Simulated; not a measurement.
# The band structure of 1T-HgF₂ monolayer in an electric field

1T-HgF₂ monolayer, with a = 3.670 Å in the plane. A PBE calculation by the program (a plane-wave cutoff of 420 eV and 18 × 18 × 1 k-points). The field stands at right angles to the layer. Each panel has its zero at its own valence-band top.

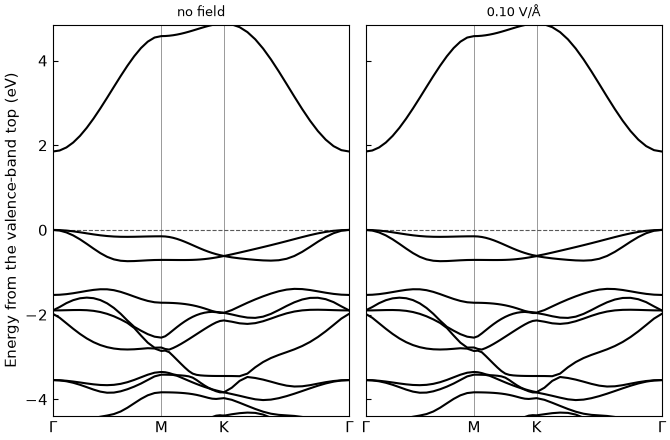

```
   field  gap on the path (eV)  smallest vertical gap (eV)  valence top  conduction bottom
no field                  1.85                        1.85            Γ                  Γ
0.10 V/Å                  1.85                        1.85            Γ                  Γ
```

The gap on this path changes by less than 0.01 eV. Gaps from PBE tend to fall short of measured ones, often by a third or more. Spin–orbit coupling is left out.

Run times and hardware (PBE-D3(BJ), HgF2, 3 atoms, k-mesh 18×18×1, cutoff 420 eV), all on 2 threads of Arm Neoverse V1, shared host:

| run | wall time |
| --- | --- |
| SCF, bands and DOS | 14 s |
| SCF and bands | 14 s |
